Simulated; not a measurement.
# Band structure of 1T-SnBr₂ bilayer

1T-SnBr₂ bilayer; a = 4.308 Å in the plane. The plot shows bands taken from a PBE calculation by the program (a plane-wave cutoff of 420 eV and 18 × 18 × 1 k-points). Zero is the top of the valence band.

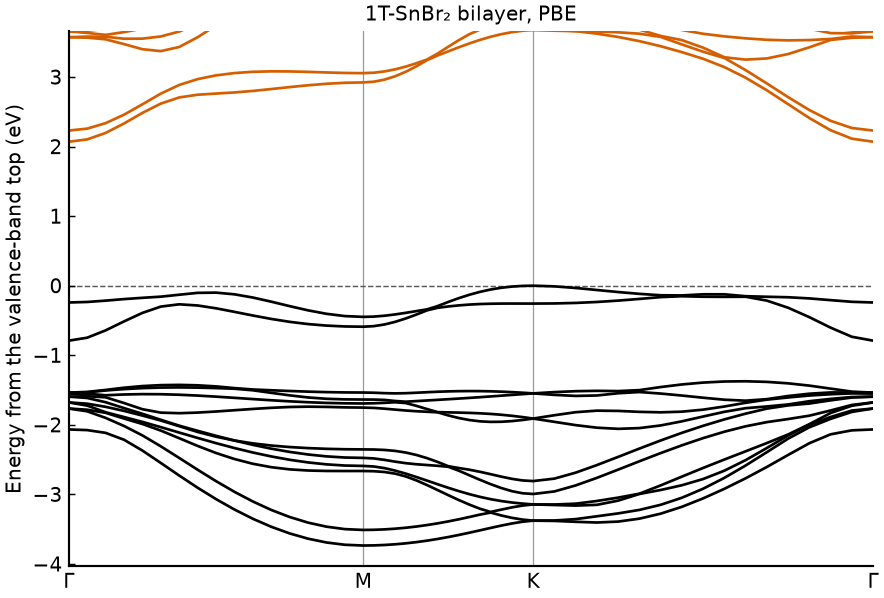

On the lines shown, the highest filled state is at K, the lowest empty one at Γ. The gap between them is 2.07 eV and indirect; the smallest vertical gap is 2.31 eV, at Γ. The top valence bands (2 of them) reach down to −0.8 eV. A gap of 0.6 eV parts them from the next set. PBE as a rule gives too small a gap, so the measured one is probably larger. Spin–orbit coupling is left out.

Measured cost: 27 s on 4 threads of Intel Xeon Platinum 8488C (Sapphire Rapids), shared host (SCF, bands and DOS, PBE-D3(BJ), SnBr2, 6 atoms, k-mesh 18×18×1, cutoff 420 eV).
